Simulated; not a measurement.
```sh
dft run in.yaml --threads 2 --pin off --events-out ev --progress --plain --max-ram 4352MiB
```

```yaml
crystal:
  periodic: [false, false, false]
  atoms:
    - {symbol: C, position_ang: [-0.412824, -0.505521, 0.213419]}
    - {symbol: Si, position_ang: [-0.671760, 1.157319, -0.222518]}
    - {symbol: Si, position_ang: [0.989471, -1.409762, 0.136250]}
    - {symbol: F, position_ang: [1.567726, -2.816700, 0.415767]}
    - {symbol: H, position_ang: [0.358789, 2.066611, -0.753043]}
    - {symbol: H, position_ang: [-2.037092, 1.677754, -0.038944]}
basis:
  gaussian: {orbitals: def2-TZVPP}
total_charge: 1
hamiltonian: {xc: pbe0, dispersion: d4}
output: {orbitals: {seedname: orbitals}}
```

Describe the molecule in this file.

Formula CH2FSi2(+). All atoms lie on one plane. Coordination: 1 C bent; 1 Si trigonal planar; 1 Si bent.

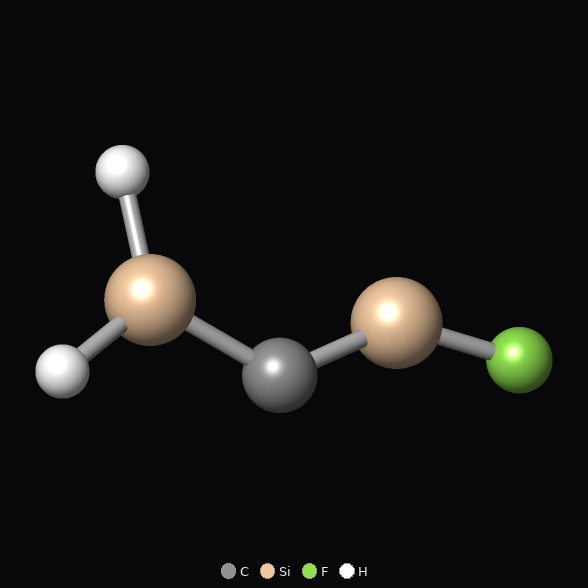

Time and hardware: the PBE0-D4/def2-TZVPP run behind this (6 atoms in its input) needed 2.3 s of wall time on 2 threads of Arm Neoverse V2. The host was shared, so the time is rough. The program was a development build.
